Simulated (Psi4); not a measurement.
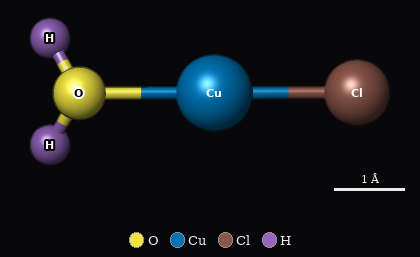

**Figure 1.** The input geometry (ball-and-stick view, seen on its broad side). Sticks mark near contacts. Bond lengths as drawn: Cl–Cu 2.07 Å, Cu–O 1.96 Å and H–O 0.96 Å.

# Energy and gradient calculation, with input and output: CuH₂ClO

- system: CuH₂ClO, multiplicity 3, SMILES [OH2+][Cu-][Cl]
- method: B3LYP/6-31G*, UKS (Psi4 1.11)

The geometry is that of the parent species in another charge or spin state. The geometry comes from this level: PBE0-D4/def2-TZVP.

Input file (clcuh2o.py)
```python
import psi4

psi4.set_memory(1600000000)
psi4.set_num_threads(1)
psi4.core.set_output_file('clcuh2o.out', False)

m = psi4.geometry("""
0 3
O     -0.651300     0.716900    -0.357000
Cu     0.713600    -0.423800     0.458100
Cl     2.150600    -1.649200     1.309900
H     -1.560200     0.489100    -0.137400
H     -0.602700     0.793300    -1.315100
symmetry c1
no_reorient
no_com
""")

psi4.set_options({
    'basis': '6-31G*',
    'reference': 'uks',
    'puream': True,
    'e_convergence': 1e-09,
    'd_convergence': 1e-08,
    'scf_type': 'pk',
    'dft_radial_points': 99,
    'dft_spherical_points': 590,
    'maxiter': 200,
})

energy_value, wavefunction = psi4.gradient("b3lyp", molecule=m, return_wfn=True)
psi4.oeprop(wavefunction, "DIPOLE", "MULLIKEN_CHARGES", "MAYER_INDICES", title="B3LYP")
print('gradient / Eh bohr^-1')
print(energy_value.np.round(6))
print(f'energy = {wavefunction.energy():.10f} Eh')
```

Machine: 1 thread of Intel Xeon (Granite Rapids), 12 GiB of memory available, shared host.

Launched with:
```bash
python clcuh2o.py
```

The program's output
```
gradient() will perform analytic gradient computation.

   => Loading Basis Set <=

    Name: 6-31G*
    Role: ORBITAL
    Keyword: BASIS

         ---------------------------------------------------------
                                   SCF
                              UKS Reference
                        1 Threads,   1525 MiB Core
         ---------------------------------------------------------

  ==> Geometry <==

    Molecular point group: c1
    Full point group: C1

    Geometry (in Angstrom), charge = 0, multiplicity = 3:

       Center              X                  Y                   Z               Mass
    ------------   -----------------  -----------------  -----------------  -----------------
         O           -0.651300000000     0.716900000000    -0.357000000000    15.994914619570
         CU           0.713600000000    -0.423800000000     0.458100000000    62.929597720000
         CL           2.150600000000    -1.649200000000     1.309900000000    34.968852682000
         H           -1.560200000000     0.489100000000    -0.137400000000     1.007825032230
         H           -0.602700000000     0.793300000000    -1.315100000000     1.007825032230

  Running in c1 symmetry.

  Rotational constants: A =      6.38990  B =      0.04274  C =      0.04271 [cm^-1]
  Rotational constants: A = 191564.31073  B =   1281.23046  C =   1280.37017 [MHz]
  Nuclear repulsion =  231.825758358598449

  Charge       = 0
  Multiplicity = 3
  Electrons    = 56
  Nalpha       = 29
  Nbeta        = 27

  ==> Algorithm <==

  SCF Algorithm Type is PK.
  DIIS enabled.
  MOM disabled.
  Fractional occupation disabled.
  Guess Type is SAD.
  Energy threshold   = 1.00e-09
  Density threshold  = 1.00e-08
  Integral threshold = 1.00e-12

  ==> Primary Basis <==

  Basis Set: 6-31G*
    Blend: 6-31G*
    Number of shells: 30
    Number of basis functions: 70
    Number of Cartesian functions: 77
    Spherical Harmonics?: true
    Max angular momentum: 3

  ==> DFT Potential <==

   => LibXC <=

    Version 7.1.2

   => Composite Functional: B3LYP <=

    B3LYP Hyb-GGA Exchange-Correlation Functional

    Deriv               =              1
    GGA                 =           TRUE
    Meta                =          FALSE

    Exchange Hybrid     =           TRUE
    MP2 Hybrid          =          FALSE

   => Exchange Functionals <=

    0.0800   Slater exchange
    0.7200         Becke 88

   => Exact (HF) Exchange <=

    0.2000               HF

   => Correlation Functionals <=

    0.1900   Vosko, Wilk & Nusair (VWN5_RPA)
    0.8100   Lee, Yang & Parr

   => LibXC Density Thresholds  <==

    XC_HYB_GGA_XC_B3LYP:  1.00E-15

   => Molecular Quadrature <=

    Radial Scheme          =       TREUTLER
    Pruning Scheme         =           NONE
    Nuclear Scheme         =       TREUTLER

    Blocking Scheme        =         OCTREE
    BS radius alpha        =              1
    Pruning alpha          =              1
    Radial Points          =             99
    Spherical Points       =            590
    Total Points           =         278994
    Total Blocks           =           2102
    Max Points             =            256
    Max Functions          =             68
    Weights Tolerance      =       1.00E-15

  ==> Integral Setup <==

  Using in-core PK algorithm.
   Calculation information:
      Number of atoms:                   5
      Number of AO shells:              30
      Number of primitives:             93
      Number of atomic orbitals:        77
      Number of basis functions:        70

      Integral cutoff                 1.00e-12
      Number of threads:                 1

  Performing in-core PK
  Using 6177710 doubles for integral storage.
  We computed 91958 shell quartets total.
  Whereas there are 108345 unique shell quartets.

  ==> DiskJK: Disk-Based J/K Matrices <==

    J tasked:                  Yes
    K tasked:                  Yes
    wK tasked:                  No
    Memory [MiB]:              747
    Schwarz Cutoff:          1E-12

  Cached 100.0% of DFT collocation blocks in 0.387 [GiB].

  Minimum eigenvalue in the overlap matrix is 3.1016426406E-02.
  Reciprocal condition number of the overlap matrix is 7.4355808178E-03.
    Using symmetric orthogonalization.

  ==> Pre-Iterations <==

  SCF Guess: Superposition of Atomic Densities via on-the-fly atomic UHF (no occupation information).

   -------------------------
    Irrep   Nso     Nmo
   -------------------------
     A         70      70
   -------------------------
    Total      70      70
   -------------------------

  ==> Iterations <==

                        Total Energy        Delta E     RMS |[F,P]|

   @UKS iter SAD: -2174.56911223959696   -2.17457e+03   0.00000e+00
   @UKS iter   1: -2173.52862748418238    1.04048e+00   4.77894e-02 DIIS/ADIIS
   @UKS iter   2: -2135.78909925087783    3.77395e+01   1.04845e-01 ADIIS
   @UKS iter   3: -2175.65618272102256   -3.98671e+01   3.13705e-02 DIIS/ADIIS
   @UKS iter   4: -2176.71409472711093   -1.05791e+00   6.66785e-03 DIIS/ADIIS
   @UKS iter   5: -2176.75552523931628   -4.14305e-02   5.35951e-03 DIIS/ADIIS
   @UKS iter   6: -2176.81327497257098   -5.77497e-02   1.12032e-03 DIIS/ADIIS
   @UKS iter   7: -2176.81605006762402   -2.77510e-03   3.43532e-04 DIIS/ADIIS
   @UKS iter   8: -2176.81625471190864   -2.04644e-04   8.26994e-05 DIIS
   @UKS iter   9: -2176.81628638815619   -3.16762e-05   4.21659e-05 DIIS
   @UKS iter  10: -2176.81630039827951   -1.40101e-05   3.84058e-05 DIIS
   @UKS iter  11: -2176.81631375092184   -1.33526e-05   1.98346e-05 DIIS
   @UKS iter  12: -2176.81632915242380   -1.54015e-05   1.57232e-05 DIIS
   @UKS iter  13: -2176.81635626958905   -2.71172e-05   1.60637e-05 DIIS
   @UKS iter  14: -2176.81643199529162   -7.57257e-05   1.62828e-05 DIIS
   @UKS iter  15: -2176.81644585811455   -1.38628e-05   1.36836e-05 DIIS
   @UKS iter  16: -2176.81647574577801   -2.98877e-05   1.76028e-05 DIIS
   @UKS iter  17: -2176.81648946259838   -1.37168e-05   1.03040e-05 DIIS
   @UKS iter  18: -2176.81650200930562   -1.25467e-05   1.37247e-05 DIIS
   @UKS iter  19: -2176.81651096291034   -8.95360e-06   1.42096e-05 DIIS
   @UKS iter  20: -2176.81653014752146   -1.91846e-05   1.30530e-05 DIIS
   @UKS iter  21: -2176.81664326958526   -1.13122e-04   5.99943e-05 DIIS
   @UKS iter  22: -2176.81663608689269    7.18269e-06   2.67034e-05 DIIS
   @UKS iter  23: -2176.81662004545797    1.60414e-05   2.69521e-05 DIIS
   @UKS iter  24: -2176.81663443722391   -1.43918e-05   1.62617e-05 DIIS
   @UKS iter  25: -2176.81669787781811   -6.34406e-05   5.32838e-05 DIIS
   @UKS iter  26: -2176.81667456035211    2.33175e-05   5.86219e-05 DIIS
   @UKS iter  27: -2176.81669020941354   -1.56491e-05   7.59780e-05 DIIS
   @UKS iter  28: -2176.81668657251294    3.63690e-06   8.13188e-05 DIIS
   @UKS iter  29: -2176.81669046560364   -3.89309e-06   7.66149e-05 DIIS
   @UKS iter  30: -2176.81668979019469    6.75409e-07   7.94280e-05 DIIS
   @UKS iter  31: -2176.81670852811112   -1.87379e-05   4.37630e-05 DIIS
   @UKS iter  32: -2176.81671507817646   -6.55007e-06   2.30461e-05 DIIS
   @UKS iter  33: -2176.81671705977897   -1.98160e-06   1.06766e-05 DIIS
   @UKS iter  34: -2176.81671764031125   -5.80532e-07   8.13864e-07 DIIS
   @UKS iter  35: -2176.81671784525952   -2.04948e-07   1.62399e-06 DIIS
   @UKS iter  36: -2176.81671785639810   -1.11386e-08   1.87079e-07 DIIS
   @UKS iter  37: -2176.81671785642220   -2.41016e-11   2.89635e-08 DIIS
   @UKS iter  38: -2176.81671785653953   -1.17325e-10   8.89121e-09 DIIS
  Energy and wave function converged.

  ==> Post-Iterations <==

   Electrons on quadrature grid:
      Nalpha   =   28.9999999477 ; deviation = -5.230e-08
      Nbeta    =   26.9999999800 ; deviation = -1.998e-08
      Ntotal   =   55.9999999277 ; deviation = -7.228e-08

   @Spin Contamination Metric:   1.408394549E-03
   @S^2 Expected:                2.000000000E+00
   @S^2 Observed:                2.001408395E+00
   @S   Expected:                1.000000000E+00
   @S   Observed:                1.000000000E+00

    Orbital Energies [Eh]
    ---------------------

    Alpha Occupied:

       1A   -323.135165     2A   -101.492532     3A    -38.980604
       4A    -34.205798     5A    -34.185487     6A    -34.163163
       7A    -19.231816     8A     -9.426738     9A     -7.185682
      10A     -7.184135    11A     -7.180817    12A     -4.455545
      13A     -2.987310    14A     -2.948438    15A     -2.904690
      16A     -1.105603    17A     -0.792525    18A     -0.620945
      19A     -0.530959    20A     -0.469016    21A     -0.419634
      22A     -0.401640    23A     -0.401304    24A     -0.381033
      25A     -0.379904    26A     -0.343176    27A     -0.309092
      28A     -0.298651    29A     -0.122663

    Alpha Virtual:

      30A     -0.017795    31A     -0.014919    32A      0.015391
      33A      0.089017    34A      0.116403    35A      0.147036
      36A      0.181225    37A      0.195543    38A      0.353734
      39A      0.470158    40A      0.494657    41A      0.500210
      42A      0.622697    43A      0.750547    44A      0.833504
      45A      0.842084    46A      0.878374    47A      0.886769
      48A      0.887113    49A      0.893472    50A      0.994633
      51A      0.997549    52A      1.124969    53A      1.470552
      54A      1.565255    55A      1.590855    56A      1.615433
      57A      1.898579    58A      1.899715    59A      1.986332
      60A      2.012968    61A      2.154572    62A      2.294469
      63A      2.312046    64A      2.314642    65A      2.314886
      66A      2.392598    67A      2.414978    68A      2.432511
      69A      2.528293    70A      2.931510

    Beta Occupied:

       1A   -323.134393     2A   -101.490437     3A    -38.956788
       4A    -34.175721     5A    -34.165328     6A    -34.155347
       7A    -19.226490     8A     -9.424685     9A     -7.182138
      10A     -7.180319    11A     -7.179551    12A     -4.404300
      13A     -2.902632    14A     -2.895097    15A     -2.882461
      16A     -1.095619    17A     -0.779481    18A     -0.614632
      19A     -0.517974    20A     -0.413034    21A     -0.391285
      22A     -0.379909    23A     -0.353274    24A     -0.352692
      25A     -0.330968    26A     -0.303353    27A     -0.291474

    Beta Virtual:

      28A     -0.180118    29A     -0.058924    30A     -0.002708
      31A      0.001764    32A      0.027145    33A      0.099632
      34A      0.124465    35A      0.158220    36A      0.193064
      37A      0.203637    38A      0.371947    39A      0.478348
      40A      0.502801    41A      0.503111    42A      0.628781
      43A      0.755347    44A      0.841482    45A      0.854723
      46A      0.886273    47A      0.897509    48A      0.897590
      49A      0.905083    50A      1.002968    51A      1.005164
      52A      1.132926    53A      1.479453    54A      1.573575
      55A      1.595730    56A      1.628641    57A      1.919540
      58A      1.920000    59A      2.028272    60A      2.046269
      61A      2.163768    62A      2.313971    63A      2.323999
      64A      2.328830    65A      2.337646    66A      2.413984
      67A      2.427756    68A      2.462295    69A      2.534030
      70A      2.951117

    Final Occupation by Irrep:
              A
    DOCC [    27 ]
    SOCC [     2 ]
    NA   [    29 ]
    NB   [    27 ]

  @UKS Final Energy: -2176.81671785653953

   => Energetics <=

    Nuclear Repulsion Energy =            231.8257583585984491
    One-Electron Energy =               -3486.1999848331070098
    Two-Electron Energy =                1161.9568968785415564
    DFT Exchange-Correlation Energy =     -84.3993882605718113
    Empirical Dispersion Energy =           0.0000000000000000
    VV10 Nonlocal Energy =                  0.0000000000000000
    Total Energy =                      -2176.8167178565390714

  UHF NO Occupations:
  HONO-2 :   27  A 1.9996676
  HONO-1 :   28  A 1.0000000
  HONO-0 :   29  A 1.0000000
  LUNO+0 :   30  A 0.0003324
  LUNO+1 :   31  A 0.0001444
  LUNO+2 :   32  A 0.0000609
  LUNO+3 :   33  A 0.0000472

Computation Completed

Properties will be evaluated at   0.000000,   0.000000,   0.000000 [a0]

Properties computed using the SCF density matrix

 Multipole Moments:

 ------------------------------------------------------------------------------------
     Multipole            Electronic (a.u.)      Nuclear  (a.u.)        Total (a.u.)
 ------------------------------------------------------------------------------------

 L = 1.  Multiply by 2.5417464519 to convert [e a0] to [Debye]
 Dipole X            :        -95.5952080           94.2619958           -1.3332122
 Dipole Y            :         63.7916003          -62.9448875            0.8467128
 Dipole Z            :        -59.9092187           59.0439259           -0.8652928
 Magnitude           :                                                    1.8008634

 ------------------------------------------------------------------------------------

	total time  =         26 seconds =       0.43 minutes

         ------------------------------------------------------------
                                   SCF GRAD
         ------------------------------------------------------------

  ==> Geometry <==

    Molecular point group: c1
    Full point group: C1

    Geometry (in Angstrom), charge = 0, multiplicity = 3:

       Center              X                  Y                   Z               Mass
    ------------   -----------------  -----------------  -----------------  -----------------
         O           -0.651300000000     0.716900000000    -0.357000000000    15.994914619570
         CU           0.713600000000    -0.423800000000     0.458100000000    62.929597720000
         CL           2.150600000000    -1.649200000000     1.309900000000    34.968852682000
         H           -1.560200000000     0.489100000000    -0.137400000000     1.007825032230
         H           -0.602700000000     0.793300000000    -1.315100000000     1.007825032230

  Nuclear repulsion =  231.825758358598449

  ==> Basis Set <==

  Basis Set: 6-31G*
    Blend: 6-31G*
    Number of shells: 30
    Number of basis functions: 70
    Number of Cartesian functions: 77
    Spherical Harmonics?: true
    Max angular momentum: 3

  ==> DirectJKGrad: Integral-Direct SCF Gradients <==

    Gradient:                    1
    J tasked:                  Yes
    K tasked:                  Yes
    wK tasked:                  No
    Integrals threads:           1
    Schwarz Cutoff:          1E-12

  ==> DFT Potential <==

   => LibXC <=

    Version 7.1.2

   => Composite Functional: B3LYP <=

    B3LYP Hyb-GGA Exchange-Correlation Functional

    Deriv               =              1
    GGA                 =           TRUE
    Meta                =          FALSE

    Exchange Hybrid     =           TRUE
    MP2 Hybrid          =          FALSE

   => Exchange Functionals <=

    0.0800   Slater exchange
    0.7200         Becke 88

   => Exact (HF) Exchange <=

    0.2000               HF

   => Correlation Functionals <=

    0.1900   Vosko, Wilk & Nusair (VWN5_RPA)
    0.8100   Lee, Yang & Parr

   => LibXC Density Thresholds  <==

    XC_HYB_GGA_XC_B3LYP:  1.00E-15

   => Molecular Quadrature <=

    Radial Scheme          =       TREUTLER
    Pruning Scheme         =           NONE
    Nuclear Scheme         =       TREUTLER

    Blocking Scheme        =         OCTREE
    BS radius alpha        =              1
    Pruning alpha          =              1
    Radial Points          =             99
    Spherical Points       =            590
    Total Points           =         278994
    Total Blocks           =           2102
    Max Points             =            256
    Max Functions          =             68
    Weights Tolerance      =       1.00E-15

  -Total Gradient:
     Atom            X                  Y                   Z
    ------   -----------------  -----------------  -----------------
       1       -0.013426768567    -0.011315944999    -0.013870942502
       2        0.005467881955    -0.006673412727     0.002720817615
       3       -0.016702081984     0.014929328737    -0.009722613233
       4        0.026662112629     0.006080357365    -0.007203525038
       5       -0.001998131267    -0.003026727184     0.028077057792

	total time  =          3 seconds =       0.05 minutes

Properties will be evaluated at   0.000000,   0.000000,   0.000000 [a0]

Properties computed using the B3LYP density matrix

 Multipole Moments:

 ------------------------------------------------------------------------------------
     Multipole            Electronic (a.u.)      Nuclear  (a.u.)        Total (a.u.)
 ------------------------------------------------------------------------------------

 L = 1.  Multiply by 2.5417464519 to convert [e a0] to [Debye]
 Dipole X            :        -95.5952080           94.2619958           -1.3332122
 Dipole Y            :         63.7916003          -62.9448875            0.8467128
 Dipole Z            :        -59.9092187           59.0439259           -0.8652928
 Magnitude           :                                                    1.8008634

 ------------------------------------------------------------------------------------
  Mulliken Charges: (a.u.)
   Center  Symbol    Alpha    Beta     Spin     Total
       1     O     4.34442  4.34936 -0.00494 -0.69378
       2    CU    15.23243 13.59530  1.63713  0.17227
       3    CL     8.74497  8.54622  0.19875 -0.29120
       4     H     0.33910  0.25456  0.08454  0.40635
       5     H     0.33909  0.25456  0.08453  0.40635

   Total alpha = 29.00000, Total beta = 27.00000, Total charge = -0.00000

  Mayer Bond Indices:

  Total Bond Index:
  Irrep: 1 Size: 5 x 5

                 1                   2                   3                   4                   5

    1     0.00000000000000     0.34561463309142     0.00362176242195     0.71167249342588     0.71168206557314
    2     0.34561463309142     0.00000000000000     1.04424645188934     0.11470419231766     0.11468483785726
    3     0.00362176242195     1.04424645188934     0.00000000000000     0.00611767846285     0.00611686016680
    4     0.71167249342588     0.11470419231766     0.00611767846285     0.00000000000000     0.00040996268524
    5     0.71168206557314     0.11468483785726     0.00611686016680     0.00040996268524     0.00000000000000

  Alpha Contribution:
  Irrep: 1 Size: 5 x 5

                 1                   2                   3                   4                   5

    1     0.00000000000000     0.08100829207354    -0.00480234666351     0.35107777360831     0.35108719977936
    2     0.08100829207354     0.00000000000000     0.32445704350034     0.11280320068334     0.11278404064651
    3    -0.00480234666351     0.32445704350034     0.00000000000000     0.00604336896777     0.00604257638530
    4     0.35107777360831     0.11280320068334     0.00604336896777     0.00000000000000     0.00127896925999
    5     0.35108719977936     0.11278404064651     0.00604257638530     0.00127896925999     0.00000000000000

  Beta Contribution:
  Irrep: 1 Size: 5 x 5

                 1                   2                   3                   4                   5

    1     0.00000000000000     0.26460634101788     0.00842410908546     0.36059471981757     0.36059486579379
    2     0.26460634101788     0.00000000000000     0.71978940838900     0.00190099163432     0.00190079721075
    3     0.00842410908546     0.71978940838900     0.00000000000000     0.00007430949508     0.00007428378150
    4     0.36059471981757     0.00190099163432     0.00007430949508     0.00000000000000    -0.00086900657475
    5     0.36059486579379     0.00190079721075     0.00007428378150    -0.00086900657475     0.00000000000000

  Atomic Valences:

 #  #
 Irrep: 1
      1:    1.772590954512393
      2:    1.619250115155673
      3:    1.060102752940931
      4:    0.832904326891637
      5:    0.832893726282440
```

Standard output
```
gradient / Eh bohr^-1
[[-0.013427 -0.011316 -0.013871]
 [ 0.005468 -0.006673  0.002721]
 [-0.016702  0.014929 -0.009723]
 [ 0.026662  0.00608  -0.007204]
 [-0.001998 -0.003027  0.028077]]
energy = -2176.8167178565 Eh
```

Key numbers

| quantity | value |
| --- | --- |
| outcome | converged |
| total energy | −2176.816718 hartree |
| basis functions | 70 |
| largest force | 1.456 eV/Å |
| ⟨S²⟩ | 2.001 |
| dipole moment | 4.58 D |
| wall time | 31 s |
| peak memory | 0.69 GiB |
